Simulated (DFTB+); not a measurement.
## Run report: CH4BFOSi, energy and gradient calculation

System: CH4BFOSi.
Method: GFN2-xTB, R-SCC, dispersion built in, COSMO solvent water (DFTB+ 25.1).

The geometry comes from this level: GFN2-xTB.

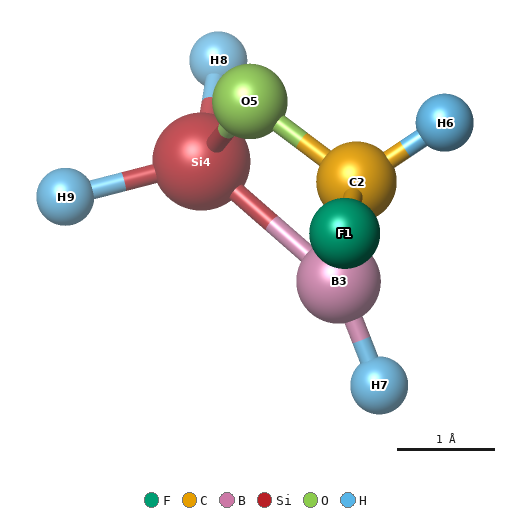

*The structure as given in the input (ball-and-stick view, seen at a tilt; atoms are numbered from 1 in the order of the input).*

**The input (dftb_in.hsd)**
```
Geometry = {
  TypeNames = {
    "F" "C" "B" "Si" "O" "H"
  }
  TypesAndCoordinates [Angstrom] = {
    1 -0.297120 2.143560 -0.504260
    2 -0.071860 0.804840 -0.742670
    3 1.110440 0.150140 0.104670
    4 -0.310060 -1.069280 0.700180
    5 -1.145540 0.051090 -0.226850
    6 -0.055900 0.708970 -1.840360
    6 2.153130 0.608070 0.333210
    6 -0.544440 -2.390020 0.112890
    6 -0.838650 -1.007360 2.063200
  }
}
Hamiltonian = xTB {
  Method = "GFN2-xTB"
  Solvation = Cosmo {
    Solvent = fromName {
      "water"
    }
    RadiiScaling = {
      F = 1.1
      C = 1.1
      B = 1.1
      Si = 1.1
      O = 1.1
      H = 1.1
    }
    AngularGrid = 50
    FreeEnergyShift [kcal/mol] = 0.0
    Solver = DomainDecomposition {
      MaxMoment = 10
      Accuracy = 1e-08
    }
  }
}
Analysis = {
  PrintForces = Yes
}
Options = {
  WriteResultsTag = Yes
}
InputVersion = 25.1
```

Launched with:
```bash
dftb+ > dftb.out
```

**The program's output**
```
|  DFTB+ development version (commit: a23bfb2)

Reading input file 'dftb_in.hsd'
Parser version: 14

--------------------------------------------------------------------------------

Processed input in HSD format written to 'dftb_pin.hsd'

Starting initialization...
--------------------------------------------------------------------------------
OpenMP threads:              1
Chosen random seed:          261794091
Current stacksize:           unlimited
Mode:                        Static calculation
Self consistent charges:     Yes
SCC-tolerance:                 0.100000E-04
Max. scc iterations:                    100
Shell resolved Hubbard:      Yes
Spin polarisation:           No
Nr. of up electrons:            14.000000
Nr. of down electrons:          14.000000
Periodic boundaries:         No
Electronic solver:           Relatively robust
Mixer:                       Broyden mixer
Mixing parameter:                  0.200000
Nr. of chrg. vec. in memory:            100
Max. SCC-cycles:                        100
tblite library version:      0.3.0
-> parametrization:          GFN2-xTB
-> repulsion:                Yes
-> dispersion:               Yes
-> halogen bonding:          No
-> electrostatics:           Yes
   -> isotropic:             Yes
   -> anisotropic:           Yes
   -> third-order:           Yes
Electronic temperature:              0.950045E-03 H      0.258520E-01 eV
Initial charges:             Set automatically (system chrg:   0.000E+00)
Included shells:             F:  s, p
                             C:  s, p
                             B:  s, p
                            Si:  s, p, d
                             O:  s, p
                             H:  s
Solvation:                   conductor like screening model
Dielectric constant:           7.850000E+01
Free energy shift:             0.000000E+00 H      0.000000E+00 eV
Grid points:                   4.500000E+02 total            50 per atom
Solver:                      domain decomposition
SASA model:                  No
Solvated fields rescaled:    Yes
Extra options:
                             Mulliken analysis
                             Force calculation
Force type                   original

--------------------------------------------------------------------------------

***  Geometry step: 0

 iSCC Total electronic   Diff electronic      SCC error
    1   -0.15858272E+02    0.00000000E+00    0.14028920E+01
    2   -0.15958292E+02   -0.15858272E+02    0.11073991E+01
    3   -0.15994535E+02   -0.10001965E+00    0.32894799E+00
    4   -0.16024441E+02   -0.36243346E-01    0.37029879E+00
    5   -0.16030215E+02   -0.29905671E-01    0.14998145E+00
    6   -0.16032905E+02   -0.57743461E-02    0.11855128E+00
    7   -0.16033269E+02   -0.26895827E-02    0.96093058E-01
    8   -0.16034785E+02   -0.36410087E-03    0.24049958E-01
    9   -0.16034981E+02   -0.15158779E-02    0.12345289E-01
   10   -0.16035074E+02   -0.19668721E-03    0.24808093E-02
   11   -0.16035053E+02   -0.92354139E-04    0.16020388E-02
   12   -0.16035048E+02    0.20618672E-04    0.10215070E-02
   13   -0.16035062E+02    0.54106059E-05    0.78142466E-03
   14   -0.16035061E+02   -0.13838429E-04    0.12415524E-03
   15   -0.16035062E+02    0.87010101E-06    0.10648910E-03
   16   -0.16035061E+02   -0.89194681E-06    0.77112423E-04
   17   -0.16035061E+02    0.44628486E-06    0.10510809E-04
   18   -0.16035061E+02    0.62385073E-06    0.28933402E-05

Total Energy:                      -15.9505701901 H         -434.0371 eV
Extrapolated to 0K:                -15.9505701901 H         -434.0371 eV
Total Mermin free energy:          -15.9505701901 H         -434.0371 eV
Force related energy:              -15.9505701901 H         -434.0371 eV

Cavity information written to dftbp.cosmo

--------------------------------------------------------------------------------
--------------------------------------------------------------------------------
SCC                                    +       0.11 ( 96.1%)       0.12 ( 96.9%)
--------------------------------------------------------------------------------
Missing                                +       0.00 (  3.9%)       0.00 (  3.1%)
Total                                  =       0.11 (100.0%)       0.13 (100.0%)
--------------------------------------------------------------------------------
```

**File detailed.out**
```
Fermi distribution function

Calculation with static geometry

********************************************************************************
 iSCC Total electronic   Diff electronic      SCC error
   18   -0.16035061E+02    0.62385073E-06    0.28933402E-05
********************************************************************************

 Total charge:    -0.00000000

 Atomic gross charges (e)
 Atom           Charge
    1      -0.33086590
    2       0.19482776
    3       0.21661379
    4       0.54030907
    5      -0.55308381
    6       0.03014181
    7      -0.03026468
    8      -0.03390999
    9      -0.03376806

Nr. of electrons (up):     28.00000000
Atom populations (up)
 Atom       Population
    1       7.33086590
    2       3.80517224
    3       2.78338621
    4       3.45969093
    5       6.55308381
    6       0.96985819
    7       1.03026468
    8       1.03390999
    9       1.03376806

l-shell populations (up)
 Atom Sh.   l       Population
    1   1   0       1.81789610
    1   2   1       5.51296980
    2   1   0       1.06279214
    2   2   1       2.74238010
    3   1   0       0.98198198
    3   2   1       1.80140423
    4   1   0       1.39478495
    4   2   1       1.82391824
    4   3   2       0.24098774
    5   1   0       1.75906566
    5   2   1       4.79401815
    6   1   0       0.96985819
    7   1   0       1.03026468
    8   1   0       1.03390999
    9   1   0       1.03376806

Orbital populations (up)
 Atom Sh.   l   m       Population  Label
    1   1   0   0       1.81789610  s
    1   2   1  -1       1.58107951  p_y
    1   2   1   0       1.97012072  p_z
    1   2   1   1       1.96176957  p_x
    2   1   0   0       1.06279214  s
    2   2   1  -1       0.69017305  p_y
    2   2   1   0       1.01977787  p_z
    2   2   1   1       1.03242918  p_x
    3   1   0   0       0.98198198  s
    3   2   1  -1       0.69095647  p_y
    3   2   1   0       0.39338754  p_z
    3   2   1   1       0.71706022  p_x
    4   1   0   0       1.39478495  s
    4   2   1  -1       0.55904665  p_y
    4   2   1   0       0.59521431  p_z
    4   2   1   1       0.66965728  p_x
    4   3   2  -2       0.11866492  d_xy
    4   3   2  -1       0.02521821  d_yz
    4   3   2   0       0.00623704  d_z2
    4   3   2   1       0.07212994  d_xz
    4   3   2   2       0.01873764  d_x2-y2
    5   1   0   0       1.75906566  s
    5   2   1  -1       1.54926191  p_y
    5   2   1   0       1.68813723  p_z
    5   2   1   1       1.55661901  p_x
    6   1   0   0       0.96985819  s
    7   1   0   0       1.03026468  s
    8   1   0   0       1.03390999  s
    9   1   0   0       1.03376806  s

Fermi level:                        -0.3508137996 H           -9.5461 eV
Band energy:                       -15.7339400277 H         -428.1423 eV
TS:                                  0.0000000000 H            0.0000 eV
Band free energy (E-TS):           -15.7339400277 H         -428.1423 eV
Extrapolated E(0K):                -15.7339400277 H         -428.1423 eV
Input / Output electrons (q):     28.0000000000     28.0000000000

Energy H0:                         -16.0825212197 H         -437.6277 eV
Energy SCC:                          0.0783460191 H            2.1319 eV
Solvation energy:                   -0.0308853526 H           -0.8404 eV
Total Electronic energy:           -16.0350605533 H         -436.3362 eV
Repulsive energy:                    0.0890003442 H            2.4218 eV
Total energy:                      -15.9505701901 H         -434.0371 eV
Extrapolated to 0:                 -15.9505701901 H         -434.0371 eV
Total Mermin free energy:          -15.9505701901 H         -434.0371 eV
Force related energy:              -15.9505701901 H         -434.0371 eV

Non-constrained calculation

SCC converged

Total Forces
    1     -0.005671178105      0.014021040298      0.001742106960
    2      0.004784768947     -0.017680101088     -0.002685378990
    3      0.002690495082     -0.001115823160      0.002580785058
    4      0.013996897398     -0.016884408915      0.011303237007
    5     -0.011320712573      0.016123300153     -0.010580938857
    6     -0.000773432031      0.000701645313      0.001435787450
    7     -0.001023348974      0.000778815512     -0.001325697825
    8     -0.001445226237      0.002053761782     -0.001350864474
    9     -0.001238263507      0.002001770106     -0.001119036329

Maximal derivative component:        0.176801E-01 au

Dipole moment:    1.64921227   -1.82070379    0.24517021 au
Dipole moment:    4.19187981   -4.62776781    0.62316057 Debye
```

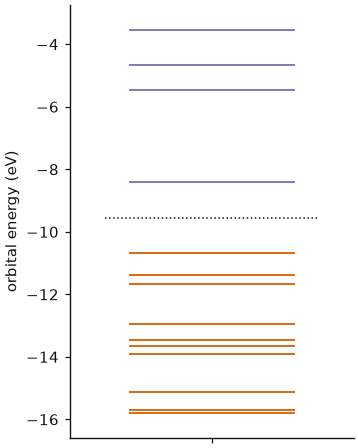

*Orbital energies near the frontier; the dotted line parts filled from empty levels, and levels within 0.02 eV of each other stand side by side.*

Highest filled −10.69 eV, lowest empty −8.41 eV, 2.28 eV apart.

**Summary**

```csv
quantity,value
outcome,converged
total energy,−15.950570 hartree
solvation energy,−0.030885 hartree
basis functions,29
largest force,1.269 eV/Å
HOMO,−10.69 eV
LUMO,−8.41 eV
dipole moment,6.28 D
hardware,"1 thread of Intel Xeon (Granite Rapids), 32 GiB of memory available, shared host"
peak memory,0.073 GiB
```

**Remarks**

Settings chosen away from the usual ones: angular_grid.

The DFTB+ run behind this (9 atoms in its input) took 0.16 s of wall time on one thread of Intel Xeon 6975P-C (Granite Rapids). The machine was shared with other jobs.
